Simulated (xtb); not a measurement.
**Run report: AlAsH₃F₃, molecular dynamics**

The run: molecular dynamics of AlAsH₃F₃ (Al(AsH3)F3). Method and program: GFN2-xTB (xtb 6.7.1).

The geometry was optimised with GFN2-xTB.

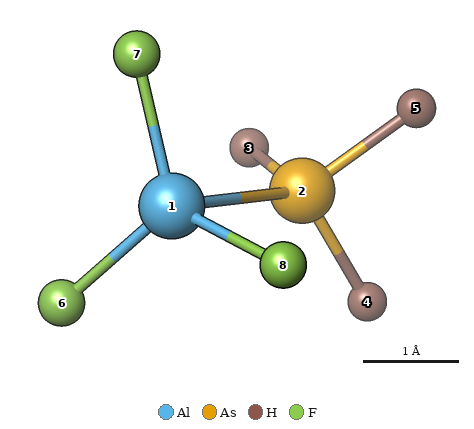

**Figure 1.** The input geometry (ball-and-stick view, seen at an oblique angle; atoms are numbered from 1 in the order of the input). Sticks mark near contacts.

## The input (coord)
```
$coord
     -0.008277000426      0.019086233859     -2.809304651391  al
      0.005102260536     -0.011149384135      1.963727799666  as
      1.353043905232      1.907243885801      3.515570893209  h
      1.011173552026     -2.151793343589      3.483691213486  h
     -2.333244846075      0.173495755502      3.513945728742  h
      3.074433226676     -0.079255113667     -3.230902549795  f
     -1.464783410981      2.741822531481     -3.203539315511  f
     -1.637409892466     -2.599450565251     -3.233151323883  f
$end
```

## File xcontrol
```
$md
   temp=500
   time=0.2
   step=0.5
   dump=20
   hmass=1
   shake=0
   nvt=false
$end
```

Command:
```bash
xtb coord --input xcontrol --md -P 1 | tee coord.out
```

## Output
```
* xtb version 6.7.1
   ID    Z sym.   atoms
    1   13 al     1
    2   33 as     2
    3    1 h      3-5
    4    9 f      6-8

           -------------------------------------------------
          |                Calculation Setup                |
           -------------------------------------------------

          program call               : xtb coord --input xcontrol --md -P 1
          coordinate file            : coord
          omp threads                :                     1

           -------------------------------------------------
          |                 G F N 2 - x T B                 |
           -------------------------------------------------

      * Hamiltonian:
        H0-scaling (s, p, d)           1.850000    2.230000    2.230000
        zeta-weighting                 0.500000
      * Dispersion:
        s8                             2.700000
        a1                             0.520000
        a2                             5.000000
        s9                             5.000000
      * Repulsion:
        kExp                           1.500000    1.000000
        rExp                           1.000000
      * Coulomb:
        alpha                          2.000000
        third order                    shell-resolved
        anisotropic                    true
        a3                             3.000000
        a5                             4.000000
        cn-shift                       1.200000
        cn-exp                         4.000000
        max-rad                        5.000000

          ...................................................
          :                      SETUP                      :
          :.................................................:
          :  # basis functions                  35          :
          :  # atomic orbitals                  33          :
          :  # shells                           15          :
          :  # electrons                        32          :
          :  max. iterations                   250          :
          :  Hamiltonian                  GFN2-xTB          :
          :  restarted?                      false          :
          :  GBSA solvation                  false          :
          :  PC potential                    false          :
          :  electronic temp.          300.0000000     K    :
          :  accuracy                    1.0000000          :
          :  -> integral cutoff          0.2500000E+02      :
          :  -> integral neglect         0.1000000E-07      :
          :  -> SCF convergence          0.1000000E-05 Eh   :
          :  -> wf. convergence          0.1000000E-03 e    :
          :  Broyden damping             0.4000000          :
          :  net charge                          0          :
          :  unpaired electrons                  0          :
          ...................................................

 iter      E             dE          RMSdq      gap      omega  full diag
   1    -19.4239800 -0.194240E+02  0.162E+01    6.36       0.0  T
   2    -19.4687132 -0.447332E-01  0.786E+00    6.43       1.0  T
   3    -19.4799332 -0.112200E-01  0.438E+00    6.55       1.0  T
   4    -19.4808729 -0.939728E-03  0.334E+00    6.57       1.0  T
   5    -19.4820308 -0.115785E-02  0.508E-01    6.59       1.0  T
   6    -19.4821030 -0.722191E-04  0.360E-01    6.60       1.0  T
   7    -19.4821378 -0.348216E-04  0.281E-01    6.60       1.0  T
   8    -19.4822131 -0.752921E-04  0.105E-01    6.60       1.0  T
   9    -19.4822256 -0.125215E-04  0.233E-02    6.60       1.5  T
  10    -19.4822262 -0.594486E-06  0.242E-03    6.60      14.6  T
  11    -19.4822262  0.630162E-08  0.298E-03    6.60      11.9  T
  12    -19.4822262 -0.856404E-08  0.478E-04    6.60      74.0  T
  13    -19.4822262 -0.195520E-09  0.178E-04    6.60     198.5  T

   *** convergence criteria satisfied after 13 iterations ***

         #    Occupation            Energy/Eh            Energy/eV
      -------------------------------------------------------------
         1        2.0000           -0.8111055             -22.0713
       ...           ...                  ...                  ...
        10        2.0000           -0.4993412             -13.5878
        11        2.0000           -0.4988452             -13.5743
        12        2.0000           -0.4988382             -13.5741
        13        2.0000           -0.4919904             -13.3877
        14        2.0000           -0.4919883             -13.3877
        15        2.0000           -0.4873487             -13.2614
        16        2.0000           -0.4618350             -12.5672 (HOMO)
        17                         -0.2191817              -5.9642 (LUMO)
        18                         -0.2191383              -5.9631
        19                         -0.1526503              -4.1538
        20                         -0.0944822              -2.5710
        21                         -0.0944560              -2.5703
       ...                                ...                  ...
        33                          1.2086450              32.8889
      -------------------------------------------------------------
                  HL-Gap            0.2426533 Eh            6.6029 eV
             Fermi-level           -0.3405084 Eh           -9.2657 eV

 SCC (total)                   0 d,  0 h,  0 min,  0.014 sec
 SCC setup                      ...        0 min,  0.000 sec (  0.893%)
 Dispersion                     ...        0 min,  0.000 sec (  0.302%)
 classical contributions        ...        0 min,  0.000 sec (  0.132%)
 integral evaluation            ...        0 min,  0.002 sec ( 14.280%)
 iterations                     ...        0 min,  0.008 sec ( 58.180%)
 molecular gradient             ...        0 min,  0.004 sec ( 24.822%)
 printout                       ...        0 min,  0.000 sec (  1.282%)

         :::::::::::::::::::::::::::::::::::::::::::::::::::::
         ::                     SUMMARY                     ::
         :::::::::::::::::::::::::::::::::::::::::::::::::::::
         :: total energy             -19.420793766376 Eh    ::
         :: gradient norm              0.000025345078 Eh/a0 ::
         :: HOMO-LUMO gap              6.602933319031 eV    ::
         ::.................................................::
         :: SCC energy               -19.482222172438 Eh    ::
         :: -> isotropic ES            0.089195226033 Eh    ::
         :: -> anisotropic ES          0.003848435366 Eh    ::
         :: -> anisotropic XC         -0.002272092535 Eh    ::
         :: -> dispersion             -0.004009800547 Eh    ::
         :: repulsion energy           0.061428406061 Eh    ::
         :: add. restraining           0.000000000000 Eh    ::
         :: total charge               0.000000000000 e     ::
         :::::::::::::::::::::::::::::::::::::::::::::::::::::

           -------------------------------------------------
          |                Property Printout                |
           -------------------------------------------------

    * Orbital Energies and Occupations

         #    Occupation            Energy/Eh            Energy/eV
      -------------------------------------------------------------
         1        2.0000           -0.8111055             -22.0713
       ...           ...                  ...                  ...
         4        2.0000           -0.6759892             -18.3946
         5        2.0000           -0.5383133             -14.6482
         6        2.0000           -0.5081537             -13.8276
         7        2.0000           -0.5081477             -13.8274
         8        2.0000           -0.5063987             -13.7798
         9        2.0000           -0.5063971             -13.7798
        10        2.0000           -0.4993412             -13.5878
        11        2.0000           -0.4988452             -13.5743
        12        2.0000           -0.4988382             -13.5741
        13        2.0000           -0.4919904             -13.3877
        14        2.0000           -0.4919883             -13.3877
        15        2.0000           -0.4873487             -13.2614
        16        2.0000           -0.4618350             -12.5672 (HOMO)
        17                         -0.2191817              -5.9642 (LUMO)
        18                         -0.2191383              -5.9631
        19                         -0.1526503              -4.1538
        20                         -0.0944822              -2.5710
        21                         -0.0944560              -2.5703
        22                         -0.0597038              -1.6246
        23                          0.0367383               0.9997
        24                          0.0368214               1.0020
        25                          0.1099989               2.9932
        26                          0.1831106               4.9827
        27                          0.1836401               4.9971
       ...                                ...                  ...
        33                          1.2086450              32.8889
      -------------------------------------------------------------
                  HL-Gap            0.2426533 Eh            6.6029 eV
             Fermi-level           -0.3405084 Eh           -9.2657 eV

     #   Z          covCN         q      C6AA      α(0)
     1  13 al       2.883     0.541    89.703    19.303
     2  33 as       3.785     0.180   209.032    26.494
     3   1 h        0.973     0.041     2.429     2.435
     4   1 h        0.973     0.041     2.429     2.436
     5   1 h        0.973     0.041     2.429     2.435
     6   9 f        0.672    -0.281    12.129     4.111
     7   9 f        0.672    -0.281    12.129     4.111
     8   9 f        0.672    -0.281    12.129     4.111

 Mol. C6AA /au·bohr⁶  :       1458.681721
 Mol. C8AA /au·bohr⁸  :      75322.935272
 Mol. α(0) /au        :         65.436949

Wiberg/Mayer (AO) data.
largest (>0.10) Wiberg bond orders for each atom

 ---------------------------------------------------------------------------
     #   Z sym  total        # sym  WBO       # sym  WBO       # sym  WBO
 ---------------------------------------------------------------------------
     1  13 al   3.954 --     7 f    1.146     6 f    1.146     8 f    1.146
                             2 as   0.367
     2  33 as   3.284 --     4 h    0.922     5 h    0.922     3 h    0.922
                             1 al   0.367
     3   1 h    0.998 --     2 as   0.922
     4   1 h    0.998 --     2 as   0.922
     5   1 h    0.998 --     2 as   0.922
     6   9 f    1.259 --     1 al   1.146
     7   9 f    1.259 --     1 al   1.146
     8   9 f    1.259 --     1 al   1.146
 ---------------------------------------------------------------------------

Topologies differ in total number of bonds
Writing topology from bond orders to xtbtopo.mol

molecular dipole:
                 x           y           z       tot (Debye)
 q only:        0.005      -0.012       1.986
   full:        0.005      -0.012       1.873       4.762
molecular quadrupole (traceless):
                xx          xy          yy          xz          yz          zz
 q only:       -0.693       0.001      -0.693       0.004      -0.008       1.386
  q+dip:       -0.069       0.001      -0.070      -0.001       0.003       0.140
   full:       -1.155       0.003      -1.156       0.007      -0.016       2.311

           -------------------------------------------------
          | TOTAL ENERGY              -19.420793766376 Eh   |
          | GRADIENT NORM               0.000025345078 Eh/α |
          | HOMO-LUMO GAP               6.602933319031 eV   |
           -------------------------------------------------
           -------------------------------------------------
          |               Molecular Dynamics                |
           -------------------------------------------------
 trajectories on xtb.trj or xtb.trj.<n>

 MD time /ps        :    0.20
 dt /fs             :    0.50
 SCC accuracy       :    2.00
 temperature /K     :  500.00
 max steps          :   400
 block length (av.) :  5000
 dumpstep(trj) /fs  :   20.00    40
 dumpstep(coords)/fs: 1000.00  2000
 H atoms mass (amu) :     1
 # deg. of freedom  :    24
 SHAKE off
         time (ps)    <Epot>      Ekin   <T>   T     Etot       error
      0    0.00      0.00000   0.0808    0.    0.   -19.34004   -0.0000
    200    0.10    -19.30748   0.0529 1187. 1393.   -19.35977    0.0012
 average properties
 Epot               :  -19.354995405187502
 Epot (accurate SCC):  -19.403477958779373
 Ekin               :   4.4533638146854196E-002
 Etot               :  -19.310461767040646
 T                  :   1171.8853287756356
 normal exit of md()

------------------------------------------------------------------------
------------------------------------------------------------------------
 total:
 *  cpu-time:     0 d,  0 h,  0 min,  2.377 sec
 * ratio c/w:     0.997 speedup
 SCF:
 *  cpu-time:     0 d,  0 h,  0 min,  0.014 sec
 * ratio c/w:     1.000 speedup
 MD:
 *  cpu-time:     0 d,  0 h,  0 min,  2.346 sec
 * ratio c/w:     0.997 speedup
```

## Trajectory as extended XYZ (Å, eV, eV/Å), 10 frames, from step=0 to step=9
```
8
Properties=species:S:1:pos:R:3 step=0 time_fs=0.0 energy=-528.46672
Al   -0.0044    0.0101   -1.4866
As    0.0027   -0.0059    1.0392
H     0.7160    1.0093    1.8604
H     0.5351   -1.1387    1.8435
H    -1.2347    0.0918    1.8595
F     1.6269   -0.0419   -1.7097
F    -0.7751    1.4509   -1.6952
F    -0.8665   -1.3756   -1.7109
8
Properties=species:S:1:pos:R:3 step=1 time_fs=20.0 energy=-527.97161
Al    0.0926    0.0665   -1.5121
As    0.0025   -0.0371    1.0384
H    -0.7060    1.2590    1.1119
H     0.8748    0.3747    2.1922
H    -1.0503   -0.5644    1.6572
F     1.6971   -0.1598   -1.7565
F    -0.8520    1.4138   -1.6646
F    -0.9342   -1.2350   -1.6393
8
Properties=species:S:1:pos:R:3 step=2 time_fs=40.0 energy=-527.93109
Al    0.1431    0.0892   -1.5029
As   -0.0024   -0.0386    1.0390
H    -1.4286    0.0103    0.6550
H    -0.1845    1.2083    1.8833
H    -0.1289   -0.9371    2.0282
F     1.7517   -0.2320   -1.8199
F    -0.8545    1.4077   -1.6409
F    -0.9935   -1.1416   -1.5942
8
Properties=species:S:1:pos:R:3 step=3 time_fs=60.0 energy=-528.15280
Al    0.1607    0.0515   -1.4791
As   -0.0340   -0.0293    1.0282
H    -0.7064   -1.3687    1.3718
H    -1.0801    0.7569    1.7943
H     0.8048   -0.2562    2.1120
F     1.7081   -0.2412   -1.8829
F    -0.7442    1.4438   -1.6238
F    -1.0005   -1.0912   -1.5768
8
Properties=species:S:1:pos:R:3 step=4 time_fs=80.0 energy=-528.10761
Al    0.1137    0.0539   -1.4529
As   -0.0641   -0.0452    1.0348
H     0.8007   -1.1212    1.7600
H    -1.2406   -0.0604    1.9545
H     0.5467    1.0797    1.5236
F     1.6793   -0.2323   -1.9411
F    -0.5524    1.5396   -1.6151
F    -1.0352   -1.1769   -1.5887
8
Properties=species:S:1:pos:R:3 step=5 time_fs=100.0 energy=-528.24640
Al    0.0296    0.0006   -1.4783
As   -0.0577   -0.0627    1.0506
H     1.1039    0.5091    1.9167
H    -0.7610   -0.5916    2.2454
H    -0.7953    1.2148    1.2107
F     1.5860   -0.2099   -1.9419
F    -0.3549    1.6690   -1.6090
F    -1.0158   -1.2491   -1.6272
8
Properties=species:S:1:pos:R:3 step=6 time_fs=120.0 energy=-528.05516
Al   -0.0582    0.0396   -1.5262
As   -0.0408   -0.0432    1.0748
H     0.1038    1.3508    1.5995
H     0.0579   -0.8411    2.3196
H    -1.5393   -0.1956    1.0962
F     1.5171   -0.2173   -1.9232
F    -0.1634    1.6468   -1.5694
F    -1.0318   -1.3086   -1.6941
8
Properties=species:S:1:pos:R:3 step=7 time_fs=140.0 energy=-528.08913
Al   -0.0488   -0.0043   -1.5339
As   -0.0459   -0.0146    1.0763
H    -1.1307    0.6796    1.7632
H     0.8517   -0.1392    2.2759
H    -0.7340   -1.3905    1.5083
F     1.5024   -0.2857   -1.9215
F    -0.1129    1.6984   -1.5216
F    -1.0798   -1.2810   -1.7667
8
Properties=species:S:1:pos:R:3 step=8 time_fs=160.0 energy=-528.16385
Al    0.0101    0.0297   -1.5035
As   -0.0717   -0.0156    1.0744
H    -1.1062   -0.2116    2.0621
H     0.7481    1.0427    1.8210
H     0.9891   -1.1188    1.5618
F     1.5613   -0.4227   -1.9328
F    -0.1805    1.6455   -1.4877
F    -1.1396   -1.1649   -1.8197
8
Properties=species:S:1:pos:R:3 step=9 time_fs=180.0 energy=-528.03399
Al    0.0988   -0.0131   -1.4804
As   -0.0706   -0.0355    1.0649
H    -0.2155   -0.6946    2.3622
H    -0.5818    1.3816    1.4220
H     1.5145    0.4509    1.4935
F     1.5724   -0.5545   -1.8965
F    -0.2924    1.6326   -1.4767
F    -1.1739   -0.9560   -1.8532
```

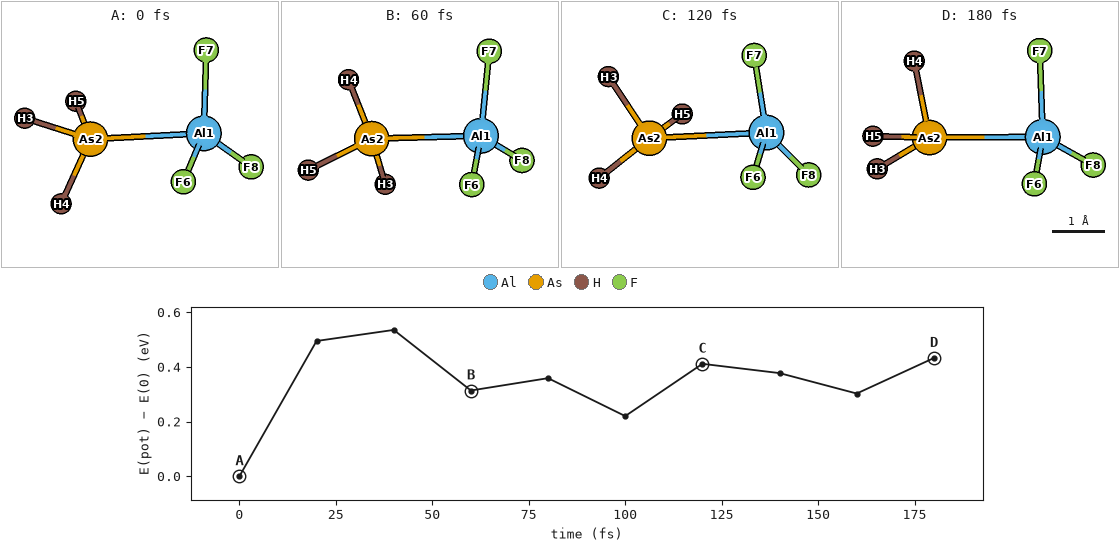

**Figure 2.** Frames of the molecular dynamics (ball-and-stick, seen at a tilt) above the curves, on which the letters mark them. The trajectory kept here has 10 frames over 180 fs. The potential energy ends 0.433 eV above its first value. After an unweighted best fit of the last frame on the first, the root-mean-square displacement is 1.46 Å.

## Summary

```json
{"quantity": "outcome", "value": "finished"}
{"quantity": "trajectory", "value": "10 frames kept, 180 fs"}
{"quantity": "electrons treated", "value": "32"}
{"quantity": "potential energy (first step)", "value": "−19.420794 hartree"}
{"quantity": "dispersion energy (first step)", "value": "−0.004010 hartree"}
{"quantity": "basis functions (first step)", "value": "35"}
{"quantity": "hardware", "value": "1 thread of Intel Xeon @ 2.70GHz, 189 GiB of memory available, shared host"}
{"quantity": "wall time", "value": "2.5 s"}
{"quantity": "peak memory", "value": "0.072 GiB"}
```

## Notes

Settings chosen away from the usual ones: method = gfn2-xtb; task = md; geo = {"prev": "A"}; x = {"md_temperature": 500, "md_time": 0.2, "time_step": 0.5, "md_dump": 20, "hydrogen_mass": 1, "shake": 0, "nvt": "false"}. So short a trajectory is not equilibrated.
